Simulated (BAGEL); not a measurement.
# One shape, several levels: C2H4 (SMILES [CH2][CH2])

We compute a comparison of 3 runs (UHF/STO-3G, UHF/3-21G, UHF/def2-SVP) of C2H4. 

The results are computed with BAGEL 1.2.2.

4 further runs of the same task are left out: 1 that didn't finish, 3 set aside as unsound or not needed.

**1. Starting point**

The species is C2H4 (6 atoms), meant as a triplet with charge 0. SMILES: `[CH2][CH2]`. The shape is that of a GFN2-xTB optimisation. This is one conformer, not always the lowest.

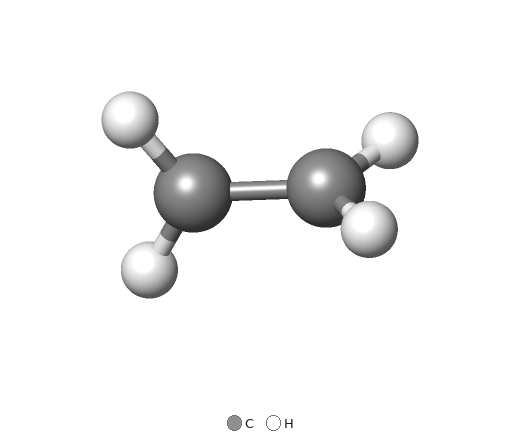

Viewed from a chosen angle; carbon grey, hydrogen white.

**2. A single-point energy at UHF/STO-3G (density fitting with qzvpp-jkfit) (run 1)**

Contents of job.json:

```json
{ "bagel": [

{
  "title": "molecule",
  "basis": "sto-3g",
  "df_basis": "qzvpp-jkfit",
  "geometry": [
    { "atom": "C", "xyz": [    -0.30915919,    -1.28964359,    -0.18876474 ] },
    { "atom": "C", "xyz": [     0.31360005,     1.29026720,     0.17347686 ] },
    { "atom": "H", "xyz": [    -2.23660425,    -1.91015406,    -0.44714700 ] },
    { "atom": "H", "xyz": [     1.11227390,    -2.75508841,    -0.17882478 ] },
    { "atom": "H", "xyz": [     0.74279465,     2.53030549,    -1.39040379 ] },
    { "atom": "H", "xyz": [     0.37711375,     2.13431338,     2.03166345 ] }
  ]
},

{
  "title": "uhf",
  "nopen": 2
},

{
  "title": "print",
  "file": "orbitals.molden",
  "orbitals": "true"
}

]}
```

Started as:

```
$ BAGEL_NUM_THREADS=1 BAGEL job.json > job.out
```

Output:

```text
* using 1 threads per process

  ===============================================================
  ===============================================================

  *** Geometry ***

  { "atom" : "C", "xyz" : [     -0.309159,     -1.289644,     -0.188765 ] },
  { "atom" : "C", "xyz" : [      0.313600,      1.290267,      0.173477 ] },
  { "atom" : "H", "xyz" : [     -2.236604,     -1.910154,     -0.447147 ] },
  { "atom" : "H", "xyz" : [      1.112274,     -2.755088,     -0.178825 ] },
  { "atom" : "H", "xyz" : [      0.742795,      2.530305,     -1.390404 ] },
  { "atom" : "H", "xyz" : [      0.377114,      2.134313,      2.031663 ] },

  Number of auxiliary basis functions:      222

  Since a DF basis is specified, we compute 2- and 3-index integrals:
    o Being stored without compression. Storage requirement is 0.000 GB

  Number of basis functions:       14
  Number of electrons      :       16

    * METHOD: MOLECULE                             0.03

  *** Open-shell HF ***

  === Nuclear Repulsion ===
    32.3087328746

      * DIIS with orbital gradients will be used.

  === UHF iteration (sto-3g) ===
      0        -76.98515581          0.02570422           0.00
      1        -77.00878953          0.00825542           0.00
      2        -77.01174750          0.00291418           0.00
      3        -77.01253095          0.00040861           0.00
      4        -77.01266412          0.00008559           0.00
      5        -77.01268029          0.00002150           0.00
      6        -77.01268236          0.00000361           0.00
      7        -77.01268239          0.00000035           0.00
      8        -77.01268239          0.00000015           0.00
      9        -77.01268239          0.00000003           0.00
     10        -77.01268239          0.00000000           0.00
    * SCF iteration converged.

    * S^2 (UHF) is 2.0112

    * Permanent dipole moment:
           (    0.001177,     0.000200,    -0.003448) a.u.

    * METHOD: UHF                                  0.05

    * METHOD: PRINT                                0.00

  ===============================================================
```

Run time: 0.2 s. Hardware: 1 thread of Arm Neoverse V1, shared host.

**3. The energy at UHF/3-21G (density fitting with qzvpp-jkfit) (run 2)**

Contents of calc.json:

```json
{ "bagel" : [

{
  "title" : "molecule",
  "basis" : "3-21g",
  "df_basis" : "qzvpp-jkfit",
  "angstrom" : false,
  "geometry" : [
    { "atom" : "C", "xyz" : [    -0.30915919,    -1.28964359,    -0.18876474 ] },
    { "atom" : "C", "xyz" : [     0.31360005,     1.29026720,     0.17347686 ] },
    { "atom" : "H", "xyz" : [    -2.23660425,    -1.91015406,    -0.44714700 ] },
    { "atom" : "H", "xyz" : [     1.11227390,    -2.75508841,    -0.17882478 ] },
    { "atom" : "H", "xyz" : [     0.74279465,     2.53030549,    -1.39040379 ] },
    { "atom" : "H", "xyz" : [     0.37711375,     2.13431338,     2.03166345 ] }
  ]
},

{ "title" : "uhf", "nopen" : 2 },

{ "title" : "print", "file" : "orbitals.molden", "orbitals" : true }

]}
```

Started as:

```
$ BAGEL_NUM_THREADS=1 BAGEL calc.json > calc.out
```

Output:

```text
* using 1 threads per process

  ===============================================================
  ===============================================================

  *** Geometry ***

  { "atom" : "C", "xyz" : [     -0.309159,     -1.289644,     -0.188765 ] },
  { "atom" : "C", "xyz" : [      0.313600,      1.290267,      0.173477 ] },
  { "atom" : "H", "xyz" : [     -2.236604,     -1.910154,     -0.447147 ] },
  { "atom" : "H", "xyz" : [      1.112274,     -2.755088,     -0.178825 ] },
  { "atom" : "H", "xyz" : [      0.742795,      2.530305,     -1.390404 ] },
  { "atom" : "H", "xyz" : [      0.377114,      2.134313,      2.031663 ] },

  Number of auxiliary basis functions:      222

  Since a DF basis is specified, we compute 2- and 3-index integrals:
    o Being stored without compression. Storage requirement is 0.001 GB

  Number of basis functions:       26
  Number of electrons      :       16

    * METHOD: MOLECULE                             0.04

  *** Open-shell HF ***

  === Nuclear Repulsion ===
    32.3087328746

      * DIIS with orbital gradients will be used.

  === UHF iteration (3-21g) ===
      0        -77.47747375          0.04907488           0.00
      1        -77.52265763          0.01210704           0.00
      2        -77.52806357          0.00498215           0.00
      3        -77.52908801          0.00170671           0.00
      4        -77.52943533          0.00038291           0.00
      5        -77.52951661          0.00006970           0.00
      6        -77.52953045          0.00001925           0.00
      7        -77.52953238          0.00000761           0.00
      8        -77.52953266          0.00000071           0.00
      9        -77.52953266          0.00000034           0.00
     10        -77.52953266          0.00000007           0.00
     11        -77.52953266          0.00000002           0.00
     12        -77.52953266          0.00000001           0.00
    * SCF iteration converged.

    * S^2 (UHF) is 2.0095

    * Permanent dipole moment:
           (    0.002227,     0.000371,    -0.006733) a.u.

    * METHOD: UHF                                  0.08

    * METHOD: PRINT                                0.00

  ===============================================================
```

Wall time 0.24 s (1 thread of Arm Neoverse V1, shared host).

**4. A single-point energy at UHF/def2-SVP (density fitting with qzvpp-jkfit) (run 3)**

Contents of job.json:

```json
{ "bagel" : [

{
  "title" : "molecule",
  "basis" : "svp",
  "df_basis" : "qzvpp-jkfit",
  "angstrom" : true,
  "geometry" : [
    { "atom" : "C", "xyz" : [      -0.163600,      -0.682450,      -0.099890 ] },
    { "atom" : "C", "xyz" : [       0.165950,       0.682780,       0.091800 ] },
    { "atom" : "H", "xyz" : [      -1.183560,      -1.010810,      -0.236620 ] },
    { "atom" : "H", "xyz" : [       0.588590,      -1.457930,      -0.094630 ] },
    { "atom" : "H", "xyz" : [       0.393070,       1.338980,      -0.735770 ] },
    { "atom" : "H", "xyz" : [       0.199560,       1.129430,       1.075110 ] }
  ]
},

{
  "title" : "uhf",
  "nopen" : 2
},

{
  "title" : "print",
  "file" : "orbitals.molden",
  "orbitals" : true
}

]}
```

Started as:

```
$ BAGEL_NUM_THREADS=1 BAGEL job.json > job.out
```

Output:

```text
* using 1 threads per process

  ===============================================================
  ===============================================================

  *** Geometry ***

  { "atom" : "C", "xyz" : [     -0.309159,     -1.289644,     -0.188765 ] },
  { "atom" : "C", "xyz" : [      0.313600,      1.290267,      0.173477 ] },
  { "atom" : "H", "xyz" : [     -2.236604,     -1.910154,     -0.447147 ] },
  { "atom" : "H", "xyz" : [      1.112274,     -2.755088,     -0.178825 ] },
  { "atom" : "H", "xyz" : [      0.742795,      2.530305,     -1.390404 ] },
  { "atom" : "H", "xyz" : [      0.377114,      2.134313,      2.031663 ] },

  Number of auxiliary basis functions:      222

  Since a DF basis is specified, we compute 2- and 3-index integrals:
    o Being stored without compression. Storage requirement is 0.004 GB

  Number of basis functions:       48
  Number of electrons      :       16

    * METHOD: MOLECULE                             0.04

  *** Open-shell HF ***

  === Nuclear Repulsion ===
    32.3087328256

      * DIIS with orbital gradients will be used.

  === UHF iteration (svp) ===
      0        -77.82234379          0.03582812           0.01
      1        -77.89566080          0.01334455           0.01
      2        -77.90597158          0.00490557           0.01
      3        -77.90766232          0.00170157           0.01
      4        -77.90825689          0.00027828           0.01
      5        -77.90833002          0.00004714           0.01
      6        -77.90834152          0.00001766           0.01
      7        -77.90834409          0.00000668           0.01
      8        -77.90834437          0.00000085           0.01
      9        -77.90834437          0.00000031           0.01
     10        -77.90834437          0.00000008           0.01
     11        -77.90834437          0.00000002           0.01
     12        -77.90834437          0.00000001           0.01
    * SCF iteration converged.

    * S^2 (UHF) is 2.0114

    * Permanent dipole moment:
           (    0.002093,     0.000349,    -0.006303) a.u.

    * METHOD: UHF                                  0.14

    * METHOD: PRINT                                0.01

  ===============================================================
```

It took 0.32 s on 1 thread of Arm Neoverse V1, shared host.

**5. The series**

```
run                                            level  energy (Eh)  dipole moment (D)   ⟨S²⟩  wall time
  1    UHF/STO-3G (density fitting with qzvpp-jkfit)   -77.012682               0.01  2.011      0.2 s
  2     UHF/3-21G (density fitting with qzvpp-jkfit)   -77.529533               0.02  2.010     0.24 s
  3  UHF/def2-SVP (density fitting with qzvpp-jkfit)   -77.908344               0.02  2.011     0.32 s
```

**6. Outcome**

| quantity | value |
| --- | --- |
| run 3: total energy | -77.90834 Eh |
| run 3: dipole moment | 0.02 D |
| run 3: ⟨S²⟩ | 2.011 |

**Reading.** In run 1 the basis is minimal, so the values are rough. All runs together took 0.76 s, the longest 0.32 s.
